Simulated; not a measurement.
# AlH₄ (doublet): trial inputs and their diagnosis at distance Al1–H4 along a hydrogen transfer = 1.805 Å

2 inputs are run for AlH₄ (doublet) as typed; the log has to tell whether the result can be used and what must change.

Computed with an electronic-structure code, Gaussian basis. Level: the settings change from run to run.

10 further runs of the same task are left out: 1 for a mislabelled method, 7 that didn't finish, 2 set aside as unsound or not needed.

### 1 The geometry

The geometry derives from fragments relaxed apart (PBE0/def2-TZVP) and kept rigid, so it is no stationary point. A hydrogen atom is moved between rigid fragments.

5 atoms, charge 0, spin multiplicity 2.

Atoms are counted from 1 here; the program's logs count them from 0.

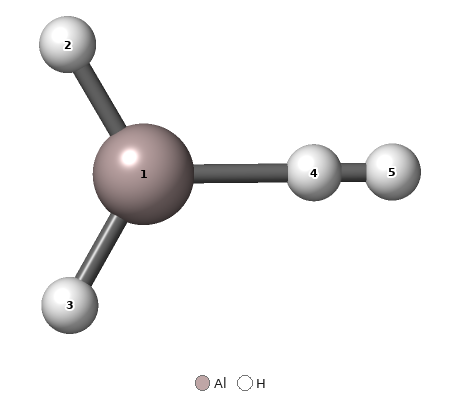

The geometry (aluminium light grey, hydrogen white); atoms are numbered from 1 in the order of the file.

As a file:

```xyz
5
charge 0, multiplicity 2
Al   -0.0929    0.0000    0.0000
H    -0.8858    1.3734    0.0000
H    -0.8858   -1.3734    0.0000
H     1.7121    0.0000    0.0000
H     2.5451    0.0000    0.0000
```

### 2 Try 1

in.yaml

```yaml
crystal:
  periodic: [false, false, false]
  atoms:
    - {symbol: Al, position_ang: [-0.092858, 0.000000, 0.000000]}
    - {symbol: H, position_ang: [-0.885782, 1.373384, 0.000000]}
    - {symbol: H, position_ang: [-0.885782, -1.373384, 0.000000]}
    - {symbol: H, position_ang: [1.712142, 0.000000, 0.000000]}
    - {symbol: H, position_ang: [2.545142, 0.000000, 0.000000]}
basis:
  gaussian: {orbitals: 6-31G}
magnetization: {spin_polarized: false, initial_magnetization: 1}
correlation: {method: CCSDT(Q), electrons: outside_noble_gas}
accuracy: high
```

Launch:

```bash
> dft run in.yaml --threads 1 --pin off --events-out ev --progress --plain --max-ram 2393MiB
```

Log:

```text
Error: YAML parse error: error: line 12 column 23: unknown variant `CCSDT(Q)`, expected one of mp2, rpa, ccsd, ccsd_t, bccd, bccd_t, ccsdt, ccsdt_q, ccsdt_q_b, ccsdtq, fci, sc_nevpt2, fic_nevpt4_sd, fic_mrcisd_q, fic_mrcisd_q_relaxed
  --> <input>:12:23
   |
10 |   gaussian: {orbitals: 6-31G}
11 | magnetization: {spin_polarized: false, initial_magnetization: 1}
12 | correlation: {method: CCSDT(Q), electrons: outside_noble_gas}
   |                       ^ unknown variant `CCSDT(Q)`, expected one of mp2, rpa, ccsd, ccsd_t, bccd, bccd_t, ccsdt, ccsdt_q, ccsdt_q_b, ccsdtq, fci, sc_nevpt2, fic_nevpt4_sd, fic_mrcisd_q, fic_mrcisd_q_relaxed
13 | accuracy: high
   |
```

Wall time 0.03 s (1 thread of Arm Neoverse V1, shared host).

What is wrong: The run was refused. The method's name isn't one that the program knows. Fix: name one from the list in the message.

### 3 Try 2

in.yaml

```yaml
crystal:
  periodic: [false, false, false]
  atoms:
    - {symbol: Al, position_ang: [-0.092858, 0.000000, 0.000000]}
    - {symbol: H, position_ang: [-0.885782, 1.373384, 0.000000]}
    - {symbol: H, position_ang: [-0.885782, -1.373384, 0.000000]}
    - {symbol: H, position_ang: [1.712142, 0.000000, 0.000000]}
    - {symbol: H, position_ang: [2.545142, 0.000000, 0.000000]}
basis:
  gaussian: {orbitals: 6-31G}
magnetization: {spin_polarized: false, initial_magnetization: 1}
hamiltonian: {pseudopotentials: {relativity: none}}
correlation: {method: ccsd(t), electrons: all}
scf: {lower_state_search: light}
```

Launched as before.

Log:

```text
Error: YAML parse error: error: line 13 column 23: unknown variant `ccsd(t)`, expected one of mp2, rpa, ccsd, ccsd_t, bccd, bccd_t, ccsdt, ccsdt_q, ccsdt_q_b, ccsdtq, fci, sc_nevpt2, fic_nevpt4_sd, fic_mrcisd_q, fic_mrcisd_q_relaxed
  --> <input>:13:23
   |
11 | magnetization: {spin_polarized: false, initial_magnetization: 1}
12 | hamiltonian: {pseudopotentials: {relativity: none}}
13 | correlation: {method: ccsd(t), electrons: all}
   |                       ^ unknown variant `ccsd(t)`, expected one of mp2, rpa, ccsd, ccsd_t, bccd, bccd_t, ccsdt, ccsdt_q, ccsdt_q_b, ccsdtq, fci, sc_nevpt2, fic_nevpt4_sd, fic_mrcisd_q, fic_mrcisd_q_relaxed
14 | scf: {lower_state_search: light}
   |
```

Run time: 0.03 s. Hardware: 1 thread of Arm Neoverse V1, shared host.

What is wrong: The run was refused. The method's name isn't one that the program knows. To mend it, name one from the list in the message.

### 4 How the runs ended

```csv
try,level,ended,cause,time
1,'CCSDT(Q)'/6-31G,refused,the method's name isn't one that the program knows,0.03 s
2,'ccsd(t)'/6-31G,refused,the method's name isn't one that the program knows,0.03 s
```

2 refused.
